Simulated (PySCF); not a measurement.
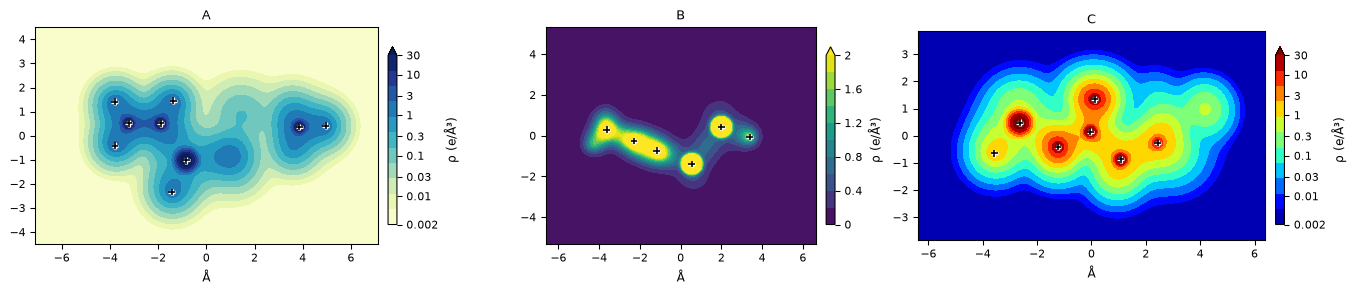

The total electron density of 3 systems, each on a plane through atoms (crosses mark nuclei in the plane).

The calculation used PBE0/pcSseg-1, SCF density, gas phase, non-relativistic (PySCF).

System 1: C7H14SSi, the plane of atoms C1, C2 and Si3. Geometry: GFN2-xTB.

```yaml
atoms:
  - { symbol: C, position_ang: [4.4621, 0.1791, -0.9320] }
  - { symbol: C, position_ang: [3.1856, -0.1060, -0.7177] }
  - { symbol: Si, position_ang: [2.1416, 0.6514, 0.6253] }
  - { symbol: C, position_ang: [0.7802, -0.4115, 1.3862] }
  - { symbol: C, position_ang: [0.2569, 0.6202, 0.3860] }
  - { symbol: S, position_ang: [-0.4288, 0.0272, -1.1621] }
  - { symbol: C, position_ang: [-2.2012, -0.2906, -0.7613] }
  - { symbol: C, position_ang: [-2.9414, 1.0094, -0.4937] }
  - { symbol: C, position_ang: [-2.3452, -1.2864, 0.3756] }
  - { symbol: H, position_ang: [5.0292, -0.2775, -1.7280] }
  - { symbol: H, position_ang: [4.9985, 0.8846, -0.3186] }
  - { symbol: H, position_ang: [2.6886, -0.8161, -1.3681] }
  - { symbol: H, position_ang: [2.6590, 1.7437, 1.4335] }
  - { symbol: H, position_ang: [0.4664, -0.2713, 2.4122] }
  - { symbol: H, position_ang: [0.6864, -1.4429, 1.0760] }
  - { symbol: H, position_ang: [-0.3359, 1.4292, 0.7918] }
  - { symbol: H, position_ang: [-2.5630, -0.7354, -1.6929] }
  - { symbol: H, position_ang: [-2.6048, 1.4614, 0.4377] }
  - { symbol: H, position_ang: [-2.7728, 1.7159, -1.3034] }
  - { symbol: H, position_ang: [-4.0102, 0.8186, -0.4119] }
  - { symbol: H, position_ang: [-3.3941, -1.5472, 0.5089] }
  - { symbol: H, position_ang: [-1.9751, -0.8611, 1.3059] }
  - { symbol: H, position_ang: [-1.7866, -2.1947, 0.1606] }
```

System 2: C5H8F2O2Si (SMILES C=C(CC(=O)O[SiH3])C(F)F), the plane of atoms C4, O6 and Si7. Geometry: GFN2-xTB.

```csv
atom,x (Å),y (Å),z (Å)
C,-2.1595,-1.5342,0.3614
C,-1.5743,-0.4458,-0.1083
C,-0.3957,-0.4578,-1.0360
C,0.8659,0.0917,-0.3955
O,0.9184,0.6366,0.6749
O,1.9256,-0.0855,-1.1601
Si,3.4484,0.4450,-0.7211
C,-2.0444,0.9368,0.2721
F,-3.2360,0.9161,0.9111
F,-2.2312,1.7013,-0.8406
H,-3.0059,-1.4790,1.0232
H,-1.8139,-2.5176,0.0939
H,-0.1889,-1.4701,-1.3858
H,-0.5991,0.1652,-1.9132
H,3.4001,1.8866,-0.5174
H,3.8567,-0.2721,0.4802
H,4.1428,0.0304,-1.9302
H,-1.3178,1.4588,0.9151
```

System 3: C6H14Si3, the plane of atoms Si4, Si6 and C7. Geometry: GFN2-xTB.

| atom | x (Å) | y (Å) | z (Å) |
| --- | --- | --- | --- |
| C | -2.0174 | -2.0844 | -0.6240 |
| C | -2.5400 | -0.8927 | -0.3882 |
| C | -1.8544 | 0.3939 | -0.6514 |
| Si | -1.0579 | 1.0807 | 0.9653 |
| Si | -0.1746 | 3.1715 | 0.4793 |
| Si | 0.4046 | -0.5404 | 1.7791 |
| C | 1.7026 | -0.8293 | 0.4985 |
| C | 2.5239 | -0.9970 | -0.3678 |
| C | 3.5158 | -1.1982 | -1.4015 |
| H | -2.5402 | -2.9957 | -0.3890 |
| H | -1.0416 | -2.1922 | -1.0699 |
| H | -3.5183 | -0.8125 | 0.0692 |
| H | -2.5629 | 1.1228 | -1.0466 |
| H | -1.0672 | 0.2543 | -1.3935 |
| H | -2.1953 | 1.2223 | 1.9078 |
| H | 0.4046 | 3.7804 | 1.6795 |
| H | 0.9047 | 3.0846 | -0.5093 |
| H | -1.1330 | 4.1462 | -0.0537 |
| H | 1.1064 | -0.0821 | 2.9903 |
| H | -0.1781 | -1.8548 | 2.0834 |
| H | 3.8326 | -0.2363 | -1.8055 |
| H | 4.3843 | -1.7146 | -0.9923 |
| H | 3.0970 | -1.7996 | -2.2087 |

**Match each panel to its system.**

Panel A is system 1, C7H14SSi: the plane holds C, Si and H. C–C (1.33 Å): ρ is about 2.3 e/Å³ halfway. Panel B is system 3, C6H14Si3: the plane holds Si, C and H. C–C (1.21 Å): the density is about 2.7 e/Å³ at the midpoint. Panel C is system 2, C5H8F2O2Si: the plane holds C, O, Si and H. C–O (1.20 Å): ρ at the midpoint is about 3.4 e/Å³.

Run times: 3 timed runs behind this (PBE0/pcSseg-1 NMR shielding; inputs of 18 to 23 atoms) took 1.7 to 2.3 min of wall time each, on one thread of Arm Neoverse N1. The hosts were shared, so the times are rough.
